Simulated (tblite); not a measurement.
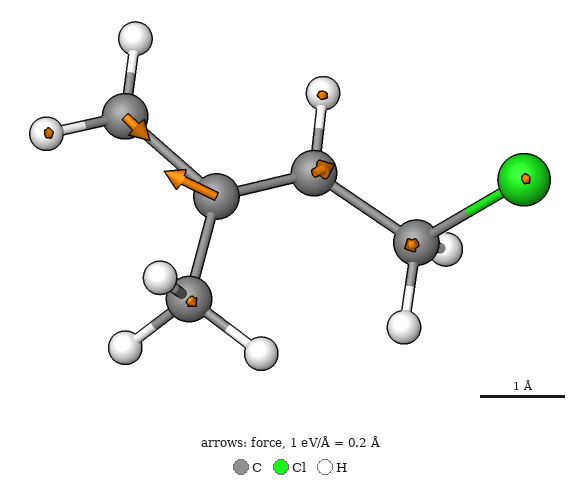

Starting geometry of C₅H₈Cl (multiplicity 2) with the computed forces as orange arrows. Style: ball-and-stick. Shown at a tilt.

Theory: tblite 0.8.0, GFN2-xTB geometry optimisation, gas phase. 

Question: What follows when this structure is relaxed?

Answer: It isn't relaxed: the largest force vector, on a C atom, is 3.61 eV/Å. The final displacements have little in common with the starting forces (cosine between the two patterns 0.06). The energy falls by 28.0 kJ/mol in 97 geometry steps. The atom that moves furthest after the best rigid fit is an H atom (0.92 Å). By element the largest moves are H 0.92 Å, Cl 0.69 Å, C 0.23 Å. Among the contacts that change: C–C 1.463 → 1.368 Å, C–Cl 1.773 → 1.847 Å, C–C 1.341 → 1.394 Å, C–C 1.488 → 1.461 Å. Bond angles that change, for instance: C–C–C 126.4° → 119.6°, C–C–C 113.9° → 119.8°, Cl–C–H 108.5° → 104.1°. Among other motions, groups turn about C–C by about 50°, C–C by about 25°. Cost: 0.39 s on 1 thread of Arm Neoverse V2, with other jobs on the host.
